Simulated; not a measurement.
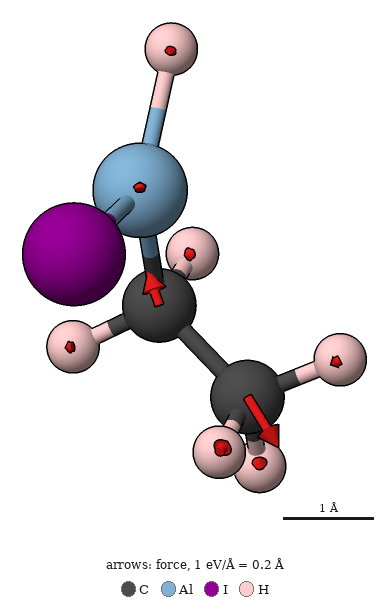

Starting geometry of C2H6AlI (coarse preliminary run) with the computed forces as red arrows. The picture is a ball-and-stick view, seen from a free direction.

The start comes from a force field.

Theory: RKS PBE-D4/def2-SVP.

The input:
```yaml
crystal:
  periodic: [false, false, false]
  atoms:
    - {symbol: C, position_ang: [-0.773400, 0.880500, 0.431100]}
    - {symbol: C, position_ang: [-0.069200, -0.372700, 0.678400]}
    - {symbol: Al, position_ang: [1.131700, -0.810000, -0.849400]}
    - {symbol: I, position_ang: [0.280100, -1.127500, -3.214600]}
    - {symbol: H, position_ang: [-1.436400, 0.827000, -0.518000]}
    - {symbol: H, position_ang: [-1.493800, 1.156600, 1.275300]}
    - {symbol: H, position_ang: [-0.084000, 1.773300, 0.308300]}
    - {symbol: H, position_ang: [0.574000, -0.254300, 1.601100]}
    - {symbol: H, position_ang: [-0.783500, -1.187200, 0.845800]}
    - {symbol: H, position_ang: [2.737500, -0.936900, -0.555100]}
basis:
  gaussian: {orbitals: def2-SVP}
hamiltonian: {xc: pbe, dispersion: d4}
relax: {f_tol: 0.03, max_steps: 200}
```

Launched with:
```bash
dft run in.yaml --threads 4 --pin off --events-out ev --progress --plain --max-ram 10444MiB
```

What follows when this structure is relaxed?

Answer. It isn't relaxed: the largest force vector, on C1, is 3.55 eV/Å. The final displacements have little in common with the starting forces (cosine between the two patterns 0.08). After 18 geometry steps the energy has fallen by 6.14 kcal/mol. Largest force component: 2.6 eV/Å at the start, 0.023 eV/Å at the end. The largest move after the best rigid fit is that of H10, 1.14 Å. By element the largest moves are H 1.14 Å, I 1.04 Å, C 0.24 Å, Al 0.16 Å. Near-neighbour distances that change, for instance: C1–C2 1.459 → 1.534 Å, C1–H5 1.159 → 1.110 Å, Al3–H10 1.637 → 1.597 Å, C1–H6 1.144 → 1.111 Å. Among the angles between lasting bonds that change: C1–C2–Al3 110.5° → 118.4°, C2–Al3–H10 118.1° → 124.3°, H8–C2–H9 108.9° → 103.8°. Among other motions, groups turn about C2–Al3 by about 55°.

The run behind this (10 atoms in its input) took 24 s (wall time) on 4 threads of Arm Neoverse V1. The host was shared, so the time is rough. The program was a development build.
